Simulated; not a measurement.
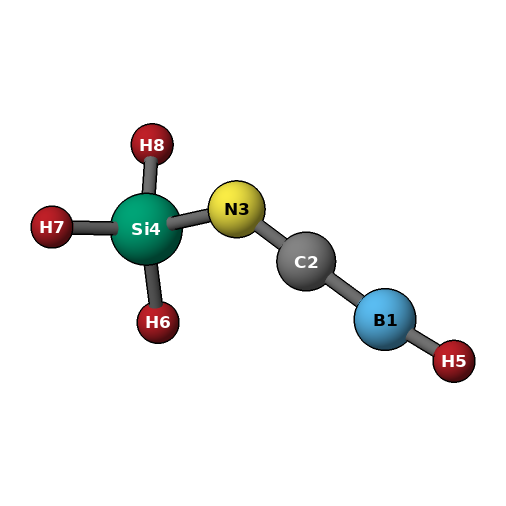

The questions are on Mulliken charges. The geometry was computed by an optimisation with PBE-D4/def2-SVP. No frequency run is at hand to confirm it as a minimum. Properties computed with RKS PBE-D4/def2-SVP.

Question: Which atom carries the highest charge (most positive or least negative)?

Answer: Si4 (0.41 e).

Question: And the lowest?

Answer: B1 (−0.27 e).

Give the Mulliken charges atom by atom.

```json
{"atom": "B1", "value (e)": "−0.27"}
{"atom": "C2", "value (e)": "0.12"}
{"atom": "N3", "value (e)": "−0.18"}
{"atom": "Si4", "value (e)": "0.41"}
{"atom": "H5", "value (e)": "0.07"}
{"atom": "H6", "value (e)": "−0.06"}
{"atom": "H7", "value (e)": "−0.05"}
{"atom": "H8", "value (e)": "−0.05"}
```

Mulliken values depend strongly on the basis set and can even reverse the polarity of a bond.

Time and hardware: the run behind this (8 atoms in its input) took 17 s of wall time on 2 threads of Arm Neoverse V1. The command was `dft run in.yaml --threads 2 --pin off --events-out ev --progress --plain --max-ram 4352MiB`. The host was shared, and the program was a development build.
